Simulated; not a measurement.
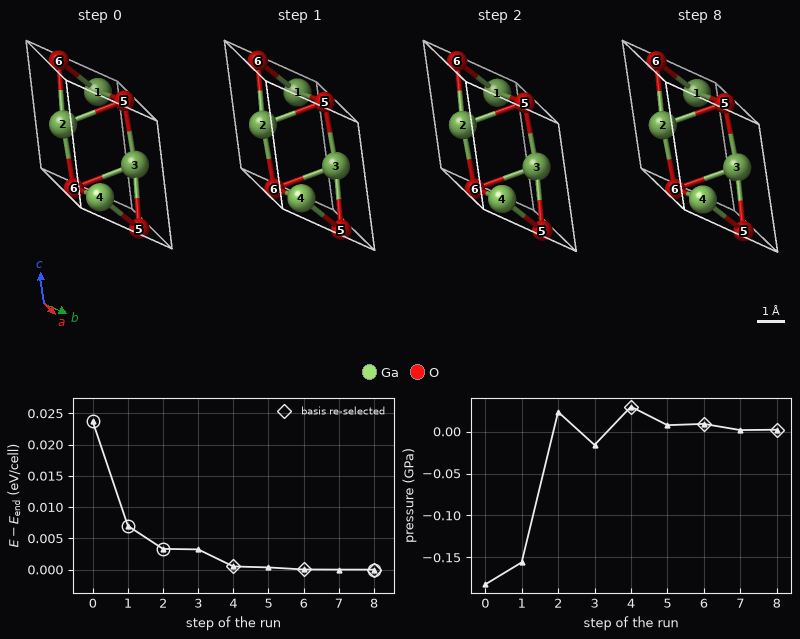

Frames of a relaxation of solid Ga₂O (a generated structure, set up in I4/mcm), marked on the history of the run. A ball-and-stick model of the cell of the calculation, seen slightly off an axis.

Method: DFT PBE, scalar-relativistic, plane waves, PAW.

The input:
```yaml
crystal:
  lattice:
    - [-2.7336820788, 2.7336820788, 2.9920782915]
    - [2.7336820788, -2.7336820788, 2.9920782915]
    - [2.7336820788, 2.7336820788, -2.9920782915]
  atoms:
    - { symbol: Ga, position: [0.1873860663, 0.6873860663, 0.8747721327] }
    - { symbol: Ga, position: [0.3126139337, 0.1873860663, 0.5] }
    - { symbol: Ga, position: [0.6873860663, 0.8126139337, 0.5] }
    - { symbol: Ga, position: [0.8126139337, 0.3126139337, 0.1252278673] }
    - { symbol: O, position: [0.75, 0.75, 0.0] }
    - { symbol: O, position: [0.25, 0.25, 0.0] }
basis:
  ecutwfc: 420
kpoints:
  mp_grid: { grid: [10, 10, 10] }
hamiltonian:
  xc: pbe
scf:
  occupations: { method: gaussian, width: 0.1 }
output:
  forces: true
  stress: true
  eigenvalues: true
  write_density: true
  write_potential: true
  elf: true
  volumetric_format: npy
relax:
  adjacent_minimum: "off"
  f_tol: 0.01
  max_steps: 80
  cell: { stress_tol: 0.05 }
```

Run as
```bash
dft run input.yaml --threads 1 --pin off --max-ram 2560MiB --backend cpu --events-out ev --progress --plain --runs-dir out
```

Describe the path.

The largest moves relative to the cell, 0.013 Å, are those of Ga1, Ga2, Ga3 and Ga4. Ga1 goes along [1 1 2]. O stays in place. Cell: a = b = c 4.889 → 4.911 Å (+0.5 %), α 112.0° → 113.8°, β 112.0° → 113.8°, γ 104.5° → 101.1°. Volume +0.3 %. Some distances before and after: Ga1–O5 2.492 → 2.499 Å. The space group stays I4/mcm (No. 140). The energy falls by 23.7 meV per cell of the calculation in 5 accepted moves (8 points after the start). Largest force component: 0.0072 eV/Å at the start, under 0.0001 eV/Å at the end. The pressure goes from −0.18 to 0.00 GPa. At 3 points the geometry stayed and the basis and grid were re-selected for the new cell (energy shift of 2.7 meV per cell of the calculation at most each time). The run took 50 s on 1 thread of AMD EPYC 9R45 96-Core Processor (Zen 5), on a shared host, peak memory 0.62 GiB. Energy changes below include the shifts from bases selected anew. From step 0 to 1: volume +0.2 %, energy −16.7 meV per cell of the calculation. From step 1 to 2: energy −3.7 meV per cell of the calculation. From step 2 to 8: volume +0.2 %, energy −3.3 meV per cell of the calculation.
